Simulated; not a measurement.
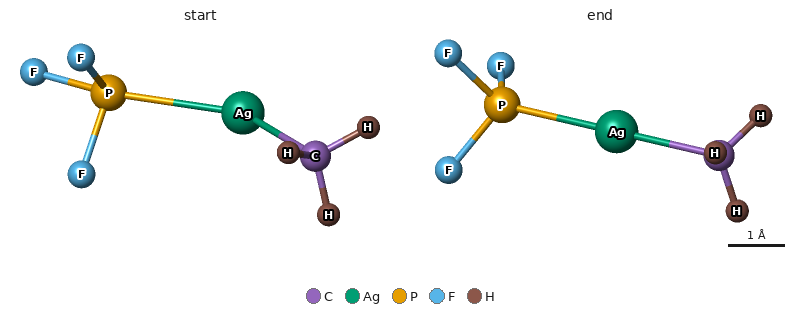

The structure of CH3AgF3P before (left) and after (right) a relaxation, at one scale.

Style: ball-and-stick. Shown at a tilt.

The start comes from GFN2-xTB.

Method: RKS PBE0-D4/def2-TZVP.

The input:
```yaml
crystal:
  periodic: [false, false, false]
  atoms:
    - {symbol: C, position_ang: [-0.346140, -1.811070, 1.322260]}
    - {symbol: Ag, position_ang: [0.803960, -0.465220, 0.061280]}
    - {symbol: P, position_ang: [0.746820, 1.664940, -1.350870]}
    - {symbol: F, position_ang: [-0.585830, 1.303770, -2.134760]}
    - {symbol: F, position_ang: [1.089980, 2.906720, -2.310660]}
    - {symbol: F, position_ang: [0.035700, 2.577120, -0.263400]}
    - {symbol: H, position_ang: [0.232030, -2.309900, 2.102980]}
    - {symbol: H, position_ang: [-0.829750, -2.603670, 0.743270]}
    - {symbol: H, position_ang: [-1.146770, -1.262680, 1.829890]}
basis:
  gaussian: {orbitals: def2-TZVP}
hamiltonian: {xc: pbe0, dispersion: d4}
relax: {f_tol: 0.005, max_steps: 150}
```

Run as
```bash
dft run in.yaml --threads 4 --pin off --events-out ev --progress --plain --max-ram 11315MiB
```

Question: Describe what moved and what it gained.

Answer: The atom that moves furthest after the best rigid fit is F5 (1.22 Å). Largest moves by element: F 1.22 Å, Ag 0.88 Å, H 0.52 Å, P 0.50 Å, C 0.07 Å. Some distances before and after: Ag2–P3 2.556 → 2.328 Å, C1–Ag2 2.174 → 2.085 Å, P3–F5 1.607 → 1.552 Å, P3–F4 1.588 → 1.552 Å. Bond angles that change, for instance: Ag2–P3–F5 165.8° → 118.4°, C1–Ag2–P3 145.6° → 180.0°, Ag2–P3–F4 95.9° → 118.4°. The energy falls by 0.636 eV in 10 accepted moves (12 points after the start). The largest force component goes from 2.4 to 0.0012 eV/Å. The line search rejected the trial steps at points 8, 11 of the run, counted from 0. The run took 56 s on 4 threads of Arm Neoverse V1, with other jobs on the host.
